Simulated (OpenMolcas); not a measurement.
# HF (hydrogen fluoride) at 6 levels

Wanted: a comparison of 6 runs (HF/pcseg-0, B2PLYP/pcseg-0, PBE/pcseg-0, ACPF/pcseg-0, CISD/pcseg-0, CCSD(T)/pcseg-0) of HF (hydrogen fluoride). 

The results are computed with OpenMolcas 26.06.

## (1) Starting point

The species is HF (2 atoms), meant as a singlet with charge 0. As SMILES, `F`. The F1–H2 distance was set to 2.300 Å, away from the relaxed value.

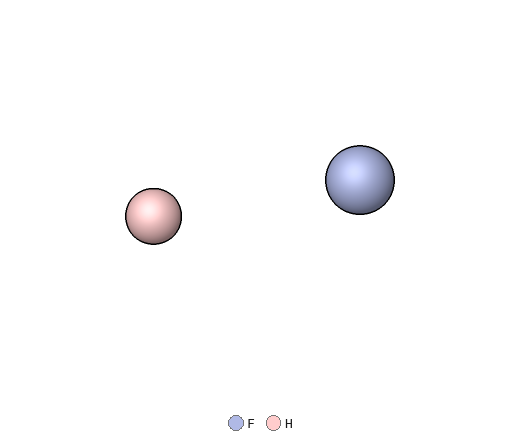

The structure, seen from a chosen angle (fluorine light blue, hydrogen pink).

## (2) The energy at HF/pcseg-0 (run 1)

Input file struct.xyz:

```xyz
2

F     -1.559998     0.578399    -0.785599
H      0.390000    -0.144600     0.196400
```

Input file test.input:

```
&GATEWAY
  BasLib=$CurrDir
  Coord=struct.xyz
  Basis=pcseg-0
  Group=NoSym

&SEWARD

&SCF
  Thresholds=1e-10 1e-07 1e-07 1e-05
  PrOrbitals=1 1
```

The basis set pcseg-0 is read from a file made from the Basis Set Exchange's data (not shown).

On the command line:

```
$ export MOLCAS_MEM=1860
$ pymolcas test.input > test.log
```

Output:

```text
--- Start Module: gateway ---
[...]
--- Stop Module: gateway /rc=_RC_ALL_IS_WELL_ ---
--- Start Module: seward ---
[...]
      Basis functions           11
--- Stop Module: seward /rc=_RC_ALL_IS_WELL_ ---
--- Start Module: scf ---
[...]
       Convergence after  12 Iterations
[...]
::    Total SCF energy                                -99.4191642795
[...]
      Total spin, S                                     0.0000000000
[...]
      Total electronic charge=   10.000000
      Total            charge=   -0.000000
[...]
      Dipole Moment (debye):
      Origin of the operator (angstrom)=   -1.4618    0.5420   -0.7361
                   X=  2.9325E+00               Y= -1.0873E+00               Z=  1.4768E+00           Total=  3.4587E+00
      Quadrupole Moment (debye*angstrom):
[...]
--- Stop Module: scf /rc=_RC_ALL_IS_WELL_ ---
[...]
```

It took 1.6 s on 1 thread of Intel Xeon Platinum 8488C (Sapphire Rapids), shared host; peak memory 0.37 GiB.

## (3) A single-point energy at B2PLYP/pcseg-0 (run 2)

struct.xyz is that of step 2.

Input file test.input:

```
&gateway
  baslib=$CurrDir
  coord=struct.xyz
  basis=pcseg-0
  group=NoSym

&seward
  gridinput
  Grid=UltraFine
  End of Grid

&scf
  ksdft=B2PLYP_SCF
  thresholds=1e-10 1e-07 1e-07 1e-05
  prorbitals=1 1

&mbpt2
  frozen=1
```

The basis set pcseg-0 is read from a file made from the Basis Set Exchange's data (not shown).

On the command line:

```
$ export MOLCAS_MEM=1860
$ pymolcas test.input > test.log
```

Output:

```text
--- Start Module: gateway ---
[...]
--- Stop Module: gateway /rc=_RC_ALL_IS_WELL_ ---
[...]
      Basis functions           11
[...]
--- Start Module: scf ---
[...]
       Convergence after  11 Iterations
[...]
::    Total KS-DFT energy                             -99.7438225976
[...]
      Total spin, S                                     0.0000000000
[...]
      Total electronic charge=   10.000000
      Total            charge=   -0.000000
[...]
      Dipole Moment (debye):
      Origin of the operator (angstrom)=   -1.4618    0.5420   -0.7361
                   X=  2.3715E+00               Y= -8.7928E-01               Z=  1.1943E+00           Total=  2.7971E+00
      Quadrupole Moment (debye*angstrom):
[...]
--- Stop Module: scf /rc=_RC_ALL_IS_WELL_ ---
[...]
--- Start Module: mbpt2 ---
[...]
 ###    WARNING: MP2 implementation intended for RHF references only         ###
 ###############################################################################
MBPT2 WARNING: Reference function according to RunFile:KS-DFT
I'll assume you know what you're doing and continue
WARNING!
Default frozen orbitals as non valence orbitals is overwritten by user input.
Default values:   1
[...]
       Reference weight ( Cref**2 )         =        0.70547
::    Total MBPT2 energy                             -100.0494522407
[...]
      Total MBPT2 calculations                           0.04      0.04
--- Stop Module: mbpt2 /rc=_RC_ALL_IS_WELL_ ---
[...]
```

Run time: 2.5 s. Hardware: 1 thread of Intel Xeon Platinum 8488C (Sapphire Rapids), shared host; peak memory 0.37 GiB.

Run 3 isn't shown in full; the table further down has it.

## (4) A single-point energy at ACPF/pcseg-0 (run 4)

struct.xyz is that of step 3.

Input file test.inp:

```
&gateway
 baslib = $CurrDir
 coord = struct.xyz
 basis = pcseg-0
 group = NoSym

&seward

&scf
 thresholds = 1e-10 1e-07 1e-07 1e-05
 prorbitals = 1 1

&motra
 frozen = 1

&guga
 electrons = 8
 spin = 1
 inactive = 4
 active = 0
 ciall = 1

&cpf
 acpf
```

The basis set pcseg-0 is read from a file made from the Basis Set Exchange's data (not shown).

On the command line:

```
$ export MOLCAS_MEM=1860
$ pymolcas test.inp > test.log
```

Output:

```text
--- Start Module: gateway ---
[...]
--- Stop Module: gateway /rc=_RC_ALL_IS_WELL_ ---
[...]
      Basis functions           11
[...]
       Convergence after  12 Iterations
[...]
::    Total SCF energy                                -99.4191642795
[...]
      Total spin, S                                     0.0000000000
[...]
      *** WARNING: Default frozen orbitals is overwritten by user input.
      *** Default values:   1
[...]
--- Start Module: guga ---
[...]
--- Stop Module: guga /rc=_RC_ALL_IS_WELL_ ---
--- Start Module: cpf ---
[...]
      Active orbitals                            0       0
[...]
      Spin quantum number                      0.0
[...]
     FINAL ACPF ENERGY         -99.75264585
     FINAL CORRELATION ENERGY   -0.33348157  REFERENCE ENERGY     -99.41916428
[...]
      Title:  ACPF natural orbitals
[...]
      Total electronic charge=   10.000000
      Total            charge=   -0.000000
[...]
      Dipole Moment (debye):
      Origin of the operator (angstrom)=   -1.4618    0.5420   -0.7361
                   X= -2.5305E+00               Y=  9.3825E-01               Z= -1.2744E+00           Total=  2.9846E+00
      Quadrupole Moment (debye*angstrom):
[...]
--- Stop Module: cpf /rc=_RC_ALL_IS_WELL_ ---
[...]
```

Run time: 1.8 s. Hardware: 1 thread of Intel Xeon Platinum 8488C (Sapphire Rapids), shared host; peak memory 0.37 GiB.

Run 5 isn't shown in full; the table further down has it.

## (5) The energy at CCSD(T)/pcseg-0 (run 6)

struct.xyz is that of step 4.

Input file test.input:

```
&gateway
baslib
$CurrDir
coord
struct.xyz
basis
pcseg-0
group
NoSym
&seward
&scf
thresholds
1e-10 1e-07 1e-07 1e-05
prorbitals
1 1
&rasscf
fileorb
$Project.ScfOrb
spin
1
nactel
0 0 0
inactive
5
ras2
0
outorbitals
Canonical
orblisting
Nothing
&motra
jobiph
frozen
1
&ccsdt
cct
triples
2
iterations
80
accuracy
1e-08
extrapolation
5 4
```

The basis set pcseg-0 is read from a file made from the Basis Set Exchange's data (not shown).

On the command line:

```
$ export MOLCAS_MEM=1860
$ pymolcas test.input > test.log
```

Output:

```text
--- Start Module: gateway ---
[...]
--- Stop Module: gateway /rc=_RC_ALL_IS_WELL_ ---
[...]
      Basis functions           11
[...]
       Convergence after  12 Iterations
[...]
::    Total SCF energy                                -99.4191642795
[...]
      Total spin, S                                     0.0000000000
[...]
      Number of active orbitals                  0
[...]
      Spin quantum number                      0.0
[...]
      Active orbitals                            0
[...]
      Number of CSFs                             1
[...]
      Number of root(s) required                 1
[...]
      Convergence after  4 iterations
[...]
      Natural orbitals and occupation numbers for root  1
      ************************************************************************************************************************
      *                                                    Final results                                                     *
      ************************************************************************************************************************
[...]
::    RASSCF root number  1 Total energy:    -99.41916428
[...]
      Total electronic charge=   10.000000
      Total            charge=   -0.000000
[...]
      Dipole Moment (debye):
      Origin of the operator (angstrom)=   -1.4618    0.5420   -0.7361
                   X=  2.9325E+00               Y= -1.0873E+00               Z=  1.4768E+00           Total=  3.4587E+00
      Quadrupole Moment (debye*angstrom):
[...]
--- Start Module: motra ---
[...]
      *** WARNING: Default frozen orbitals is overwritten by user input.
      *** Default values:   1
[...]
--- Stop Module: motra /rc=_RC_ALL_IS_WELL_ ---
--- Start Module: ccsdt ---
[...]
      Convergence after                    13  Iterations
      Total energy (diff) :     -99.66944632      -0.00000000
[...]
 METHOD                       : CCSD+T(CCSD)+<T3(1)WT1> = CCSD(T)
[...]
       CCSD     =       -99.6694463163103
[...]
--- Stop Module: ccsdt /rc=_RC_ALL_IS_WELL_ ---
[...]
```

Run time: 2.5 s. Hardware: 1 thread of Intel Xeon Platinum 8488C (Sapphire Rapids), shared host; peak memory 0.37 GiB.

## (6) All runs side by side

| run | level | frozen core orbitals | integration grid | energy (Eh) | dipole moment (D) of the reference | HOMO energy (eV) | LUMO energy (eV) | wall time |
| --- | --- | --- | --- | --- | --- | --- | --- | --- |
| 1 | HF/pcseg-0 | – | – | -99.419164 | 3.46 | -11.87 | -3.29 | 1.6 s |
| 2 | B2PLYP/pcseg-0 | 1 | UltraFine | -99.826343 | 2.80 | -10.55 | -5.22 | 2.5 s |
| 3 | PBE/pcseg-0 | – | UltraFine | -99.833584 | 2.30 | -7.13 | -7.10 | 2.6 s |
| 4 | ACPF/pcseg-0 | 1 | – | -99.752646 | 3.46 | -11.87 | -3.29 | 1.8 s |
| 5 | CISD/pcseg-0 | 1 | – | -99.646213 | 3.46 | -11.87 | -3.29 | 1.8 s |
| 6 | CCSD(T)/pcseg-0 | 1 | – | -99.684579 | 3.46 | -11.87 | -3.29 | 2.5 s |

## (7) Summary of results

| quantity | value |
| --- | --- |
| run 6: total energy | -99.68458 Eh |
| run 6: dipole moment (mean-field density) | 3.46 D |
| run 6: HOMO energy (Hartree–Fock orbitals) | -11.87 eV |
| run 6: LUMO energy (Hartree–Fock orbitals) | -3.29 eV |
| run 6: HOMO–LUMO gap (Hartree–Fock orbitals) | 8.58 eV |
| run 6: correlation energy (1 core orbital frozen) | -265.4 mEh |
| run 6: (T) correction | -15.13 mEh |

In words: Below the HF energy at the same shape and in the same basis (pcseg-0): ACPF -333.5 mEh; CISD -227.0 mEh; CCSD(T) -265.4 mEh. Over runs 1, 2, 3 the dipole moment (its size) runs from 2.30 D (PBE/pcseg-0) to 3.46 D (HF/pcseg-0). Over runs 1, 2, 3 the HOMO–LUMO gap runs from 0.03 eV (PBE/pcseg-0) to 8.58 eV (HF/pcseg-0). Exact exchange widens orbital gaps. For B2PLYP the log adds the whole second-order term; the table takes 0.27 of it, as the functional is defined. Totals of different functionals can't be ranked against each other. In runs 1, 2, 3, 4, 5, 6 a closed-shell determinant meets a far-stretched bond, which it describes badly. All runs together took 13 s, the longest 2.6 s.
